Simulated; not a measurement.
## Single-point calculation, with input and output: ZnSe

System: ZnSe (slab, 4 atoms in the cell).
Method: DFT PBE+D3(BJ), scalar-relativistic, plane waves, PAW, PAW set soft_1, no spin polarisation.

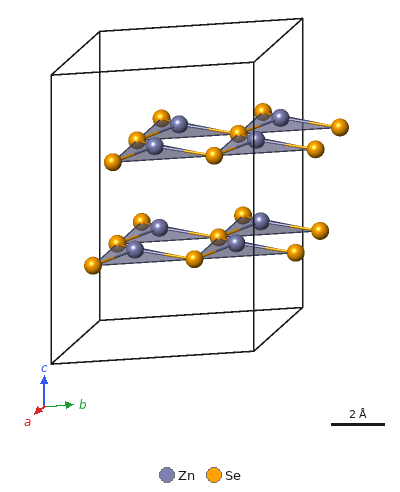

*The structure as given in the input (polyhedral view of the 2 × 2 repeat of the cell, with the vacuum cut short, seen slightly off an axis; polyhedra are completed across the faces of the cell).*

## The input
```yaml
crystal:
  lattice:
    - [4.0653986878, 0.0, 0.0]
    - [-2.0326993439, 3.5207385402, 0.0]
    - [0.0, 0.0, 18.0124955891]
  atoms:
    - { symbol: Zn, position: [0.3333333333, 0.6666666667, 0.2640526834] }
    - { symbol: Se, position: [0.6666666667, 0.3333333333, 0.2498265705] }
    - { symbol: Zn, position: [0.4444444444, 1.8888888889, 0.4920193066] }
    - { symbol: Se, position: [0.7777777778, 1.5555555556, 0.4777931937] }
basis:
  ecutwfc: 420
kpoints:
  mp_grid: { grid: [9, 9, 1] }
hamiltonian:
  xc: pbe
  pseudopotentials: { kind: paw, paw: { folder: soft_1 } }
  dispersion: d3bj
scf:
  occupations: { method: gaussian, width: 0.05 }
output:
  forces: true
  eigenvalues: true
efield:
  axis: 3
  dipole_correction: true
  ramp_width: 0.04
```

Hardware: 1 thread of Arm Neoverse V1, 24 GiB of memory available, shared host.

Launch command:
```bash
dft run input.yaml --threads 1 --pin off --max-ram 3072MiB --backend cpu --events-out ev --progress --plain --runs-dir out
```

## Output
```
Engine: dft, aarch64-unknown-linux-gnu
Pseudopotentials: kind: paw
Pseudopotential: Zn, paw, valence charge 12, recommended cutoff 420 eV (normal), [file]
Pseudopotential: Se, paw, valence charge 16, recommended cutoff 420 eV (normal), [file]
Functional definition: PBE
  parameter kappa = 0.804
  parameter beta = 0.06672455060314922
  exchange = pbe_x(kappa = kappa, mu = beta*pi^2/3)
  correlation = pbe_c(beta = beta)
Crystal: 4 atoms, lattice volume = 257.817 Å³
Basis set: ecut = 420 eV, 5017 PW (Γ), exchange–correlation on 60×60×250 points (8 copies of the dense FFT grid, shifted against one another)
Bands: 34, of which v1, the nominal top of the filled ones, is band 28 counted from 1 (27 counted from 0)
Symmetry: 2 space group operations
Space group: Cm (ITA 8), of the structure as read, at distance tolerance 6.4e-5 Å
k-points: 25 of 81 (time reversal used)
Non-local potential: Zn, projectors of the file, l = 0: 2, l = 1: 2, l = 2: 3, l = 3: 1
Non-local potential: Se, projectors of the file, l = 0: 2, l = 1: 2, l = 2: 3, l = 3: 1
PAW form: soft (Blöchl's): semilocal exchange-correlation on the pseudo side does not see the compensation charge
PAW one-centre angular grid: Zn, 590 points (default); XC on 64 Gauss nodes
PAW one-centre angular grid: Se, 590 points (default); XC on 64 Gauss nodes
Initial density: superposition of atomic densities (neutral atoms: chi_scale 0, normalization atom)
Initial wavefunctions: pseudopotential atomic-orbital guess
Functional: x = pbe(κ = 0.804, μ = 0.2195149727645171), c = pbe(β = 0.06672455060314922)
SCF iter   1: F=—  HF=-17579.736442 eV  |F-HF|=—  |Δ(HF+E_count)|=         —  Δρ=2.51e-2  dr2=2.93e0  ethr=3.10e-3  p=-0.000 e·Å  D=-8.92e-6 V/Å  ΔV_dip=0.00 eV  dr2_dipole=6.31e-2  V_vac-E_F(+/−)=5.48/5.48 eV  ⟨swp⟩=8.1  Hψ=4243  notcnv=0
efield: sawtooth ramp at fractional position 0.8509 (placed from the atoms, in the widest stretch of the axis that holds none; the zero of the levels goes with the place), width 0.0400; the density the first Hamiltonian is built on has a dipole p = -0.000 e·Å; the dipole correction subtracts the counter field D = -8.92e-6 V/Å, which shifts the + side's vacuum level by +0.00 eV against the − side's; the planar-averaged density in the ramp window peaks in size at 1.4e-5 e/Å³
preconditioner: auto → Resta (q_TF=auto, 2.115 Å⁻¹)  ε∞=2.9  [insulator: Δε(μ)=1.966 eV  Ē_g=10.059 eV  σ=0.050 eV  W_gap=1.00  n_scr=54 (ndim 8)  ℏωp=13.9 eV  f_vac=0.568  D(μ)=0.00/eV (n_scr^D=0)  ε∞_Penn≈2.9  vacuum switching on, ρ_ref=7.3e-3 e/Å³]
SCF iter   2: F=—  HF=-17578.924031 eV  |F-HF|=—  |Δ(HF+E_count)|=   8.12e-1  Δρ=1.41e-2  dr2=3.41e-1  ethr=3.10e-3  p=0.082 e·Å  D=5.79e-2 V/Å  ΔV_dip=-1.04 eV  dr2_dipole=1.39e-6  V_vac-E_F(+/−)=4.68/5.73 eV  ⟨swp⟩=3.0  Hψ=1656  notcnv=0  defer=46
SCF iter   3: F=—  HF=-17578.836320 eV  |F-HF|=—  |Δ(HF+E_count)|=   8.77e-2  Δρ=5.56e-3  dr2=9.16e-2  ethr=6.08e-4  p=0.084 e·Å  D=5.89e-2 V/Å  ΔV_dip=-1.06 eV  dr2_dipole=1.50e-5  V_vac-E_F(+/−)=4.53/5.59 eV  ⟨swp⟩=2.0  Hψ=1554  notcnv=0  defer=46
SCF iter   4: F=—  HF=-17578.822312 eV  |F-HF|=—  |Δ(HF+E_count)|=   1.40e-2  Δρ=3.06e-3  dr2=1.34e-2  ethr=1.64e-4  p=0.082 e·Å  D=5.73e-2 V/Å  ΔV_dip=-1.03 eV  dr2_dipole=8.50e-7  V_vac-E_F(+/−)=4.50/5.53 eV  ⟨swp⟩=2.5  Hψ=1321  notcnv=0  defer=46
SCF iter   5: F=—  HF=-17578.824604 eV  |F-HF|=—  |Δ(HF+E_count)|=   2.29e-3  Δρ=5.88e-4  dr2=8.85e-4  ethr=2.40e-5  p=0.083 e·Å  D=5.82e-2 V/Å  ΔV_dip=-1.05 eV  dr2_dipole=8.24e-6  V_vac-E_F(+/−)=4.46/5.51 eV  ⟨swp⟩=2.0  Hψ=1389  notcnv=0  defer=46
SCF iter   6: F=—  HF=-17578.824734 eV  |F-HF|=—  |Δ(HF+E_count)|=   1.30e-4  Δρ=1.44e-4  dr2=6.87e-5  ethr=1.58e-6  p=0.083 e·Å  D=5.79e-2 V/Å  ΔV_dip=-1.04 eV  dr2_dipole=1.08e-7  V_vac-E_F(+/−)=4.46/5.50 eV  ⟨swp⟩=2.0  Hψ=1504  notcnv=0  defer=46
SCF iter   7: F=—  HF=-17578.824783 eV  |F-HF|=—  |Δ(HF+E_count)|=   4.88e-5  Δρ=8.16e-5  dr2=1.06e-5  ethr=1.23e-7  p=0.083 e·Å  D=5.80e-2 V/Å  ΔV_dip=-1.04 eV  dr2_dipole=4.63e-7  V_vac-E_F(+/−)=4.45/5.50 eV  ⟨swp⟩=2.1  Hψ=1334  notcnv=0  defer=46
SCF iter   8: F=—  HF=-17578.824793 eV  |F-HF|=—  |Δ(HF+E_count)|=   1.08e-5  Δρ=4.48e-5  dr2=3.09e-6  ethr=1.90e-8  p=0.083 e·Å  D=5.82e-2 V/Å  ΔV_dip=-1.05 eV  dr2_dipole=6.36e-8  V_vac-E_F(+/−)=4.45/5.50 eV  ⟨swp⟩=2.0  Hψ=1394  notcnv=0  defer=46
SCF iter   9: F=—  HF=-17578.824794 eV  |F-HF|=—  |Δ(HF+E_count)|=   3.25e-7  Δρ=3.00e-5  dr2=1.21e-6  ethr=5.52e-9  p=0.083 e·Å  D=5.82e-2 V/Å  ΔV_dip=-1.05 eV  dr2_dipole=8.54e-9  V_vac-E_F(+/−)=4.45/5.50 eV  ⟨swp⟩=2.0  Hψ=1204  notcnv=0  defer=46
SCF iter  10: F=-17578.824793 eV  HF=-17578.824793 eV  |F-HF|=2.43e-8  |Δ(HF+E_count)|=   5.05e-7  Δρ=3.64e-6  dr2=2.89e-8  ethr=1.79e-10  p=0.083 e·Å  D=5.82e-2 V/Å  ΔV_dip=-1.05 eV  dr2_dipole=4.91e-10  V_vac-E_F(+/−)=4.45/5.50 eV  ⟨swp⟩=11.5  Hψ=4680  notcnv=0
SCF 1 converged in 10 iterations: F = -17578.824793 eV  dr2 = 2.89e-8
  greatest PAW one-centre occupation: 1.000 electrons in one spin orbital (limit 2), on the Se atom at site 3 (counted from 0), in its partial waves of l = 2
```

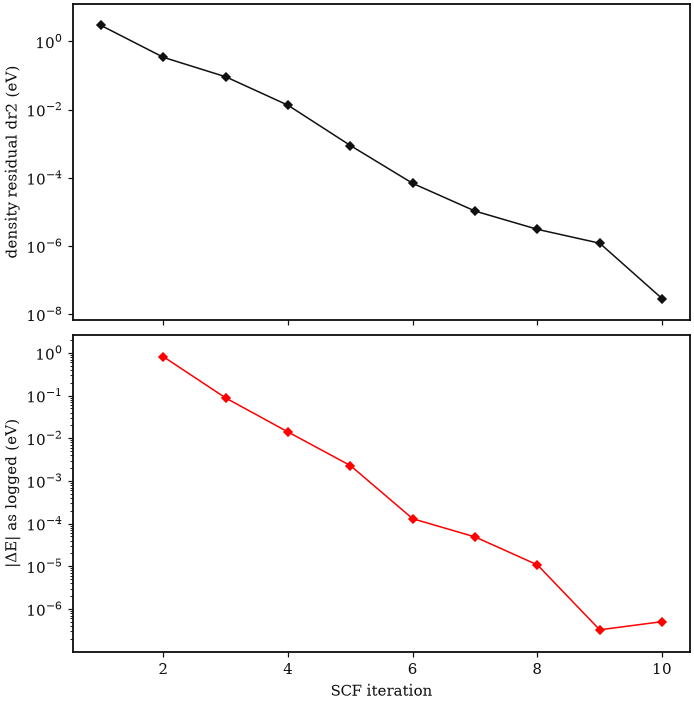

*Convergence of the self-consistent field: density residual dr2 and size of the energy change against the SCF iteration.*

The residual falls at every step.

```
SCF converged after 10 iterations
Free energy (F): -17578.824793 eV
Harris-Foulkes:  -17578.824793 eV  (|F-HF|=2.43e-8)
Internal energy: -17578.824793 eV  (E = F + TS)
E sigma→0 (E₀):  -17578.824793 eV
Fermi energy:    -0.756064 eV
Dipole field:    D = 0.058207 V/Å  (p = 0.082933 e·Å, saw-weighted, corrected)
Work function:   Φ+ = 4.4516 eV   Φ− = 5.5000 eV
Levels:          The Fermi level and band energies are counted from a zero that moves with the ramp; work functions are not
--- Per-component energies (eV) ---
  E_band       = -1207.487741
  E_kinetic    = 514.667901
  E_local      = -31997.560496  (includes V_loc(G=0)·N_el)
  E_nonlocal   = 931.265002
  E_hartree    = 15420.506237
  E_xc         = -325.471231
  E_vxc        = -280.452213  (∫ρ·V_xc dr)
  E_paw        = -8055.779152  (= ΣΔE_a)
  E_vpaw       = -1216.484758  (= ΣTr[D̂ρ^β])
  E_aug_tail   = -0.001274  (compensation charges beyond the density's cutoff)
  E_efield     = 0.002414  (sawtooth field / dipole correction)
  E_vefield    = 0.064489  (∫n·V_field dr)
  E_ewald      = 5934.280187
  E_disp       = -0.734382  (pairwise vdW)
  E_smearing   = -0.000000  (= −TS)
  E_closure    = 0.000000  (closes the sum)
  Σ components = -17578.824793   (vs F -17578.824793, Δ=0.00e0)
--- Forces (eV/Å), atoms counted from 1 ---
  atom   1  Zn     0.00000000     0.00096796     0.04066227
  atom   2  Se     0.00000000    -0.05208211    -0.02028994
  atom   3  Zn     0.00000000     0.00575163    -0.01724532
  atom   4  Se     0.00000000     0.04536281    -0.00311694
  max |Σ_I F_I| component: 1.01e-5 eV/Å
--- Band table (eV; the first three rows and the last of 25) ---
  k-point 0: bands = ["-48.2275", "-48.2275", "-48.1285", "-48.1276", "-48.1011", "-47.7047", "-47.7047", "-47.6031", "-47.6029", "-47.5753", "-14.2030", "-13.6743", "-8.2964", "-8.2952", "-7.8572", "-7.8562", "-7.7931", "-7.7804", "-7.7802", "-7.3437", "-7.3429", "-7.2770", "-3.7171", "-2.7053", "-1.9709", "-1.9630", "-1.4445", "-1.4415", "-0.1290", "0.5487", "3.0516", "4.2461", "4.6557", "4.6832"]
  k-point 1: bands = ["-48.2275", "-48.2274", "-48.1285", "-48.1277", "-48.1011", "-47.7047", "-47.7046", "-47.6031", "-47.6029", "-47.5753", "-14.1408", "-13.6123", "-8.2932", "-8.2702", "-7.8720", "-7.8572", "-7.7847", "-7.7777", "-7.7542", "-7.3581", "-7.3440", "-7.2685", "-3.6155", "-2.9624", "-2.5190", "-2.2999", "-2.1690", "-1.6391", "0.6775", "1.3606", "3.1683", "4.3337", "4.4232", "4.7139"]
  k-point 2: bands = ["-48.2276", "-48.2274", "-48.1285", "-48.1277", "-48.1010", "-47.7048", "-47.7046", "-47.6031", "-47.6029", "-47.5752", "-13.9753", "-13.4473", "-8.2733", "-8.2009", "-7.9035", "-7.8595", "-7.7658", "-7.7574", "-7.6850", "-7.3893", "-7.3463", "-7.2497", "-4.2660", "-3.7785", "-3.1724", "-2.6148", "-2.2482", "-2.0842", "1.4880", "2.1792", "3.2352", "4.0038", "4.6154", "4.6808"]
  k-point 24: bands = ["-48.2276", "-48.2274", "-48.1286", "-48.1277", "-48.1009", "-47.7048", "-47.7046", "-47.6031", "-47.6030", "-47.5751", "-13.6772", "-13.1508", "-8.1951", "-8.0518", "-7.9384", "-7.8707", "-7.7034", "-7.6801", "-7.5372", "-7.4247", "-7.3568", "-7.1888", "-5.6075", "-5.0539", "-3.9009", "-3.3822", "-2.5475", "-1.6914", "2.2404", "2.9066", "3.9650", "4.0739", "4.6871", "5.2823"]
```

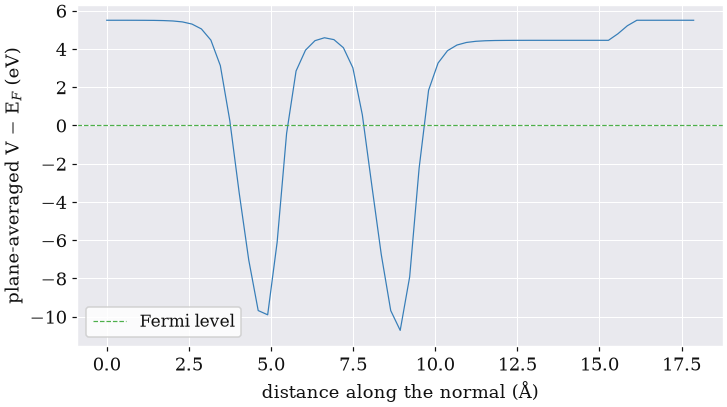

*Plane average of the electrostatic potential energy of an electron across the cell, from the Fermi level.*

The vacuum level lies 4.45 eV above the Fermi level on the upper side and 5.50 eV on the lower.

## Results in brief

```csv
quantity,value
outcome,converged
electrons treated,56
free energy,−17578.8248 eV
"work function, top face",4.45 eV
"work function, bottom face",5.50 eV
Fermi energy,−0.756 eV
gap on the k-point mesh,1.26 eV
work function (upper face),4.45 eV
largest force (length of the vector),0.056 eV/Å
wall time,27 s
peak memory,0.5 GiB
```
